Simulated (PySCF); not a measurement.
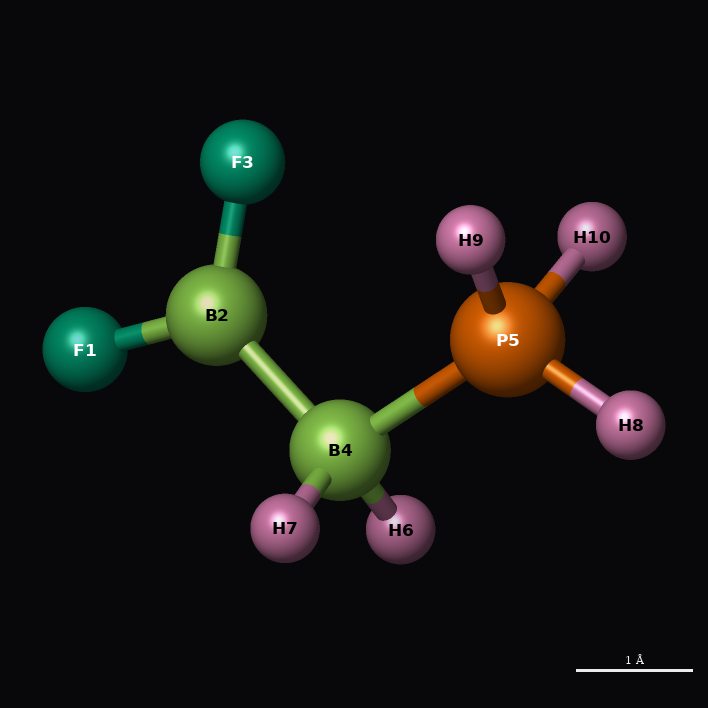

Atoms carry their numbers in the input. The computed structure is the end point of a PBE0-D3(BJ)/def2-SVP optimisation. No frequency run is at hand to confirm it as a minimum.

What are the angles F1–B2–F3, F1–B2–B4, F3–B2–B4, B2–B4–P5, B2–B4–H6, P5–B4–H6, B4–P5–H8, B4–P5–H9, B4–P5–H10?

| angle | degrees |
| --- | --- |
| F1–B2–F3 | 113.3 |
| F1–B2–B4 | 123.6 |
| F3–B2–B4 | 123.1 |
| B2–B4–P5 | 106.6 |
| B2–B4–H6 | 113.5 |
| P5–B4–H6 | 104.9 |
| B4–P5–H8 | 118.7 |
| B4–P5–H9 | 117.1 |
| B4–P5–H10 | 117.1 |

The PBE0-D3(BJ)/def2-SVP geometry optimisation behind this (10 atoms in its input) took 29 s of wall time on one thread of Arm Neoverse V1, with a peak memory of 0.4 GiB. The host was shared with other jobs, which can slow a run.
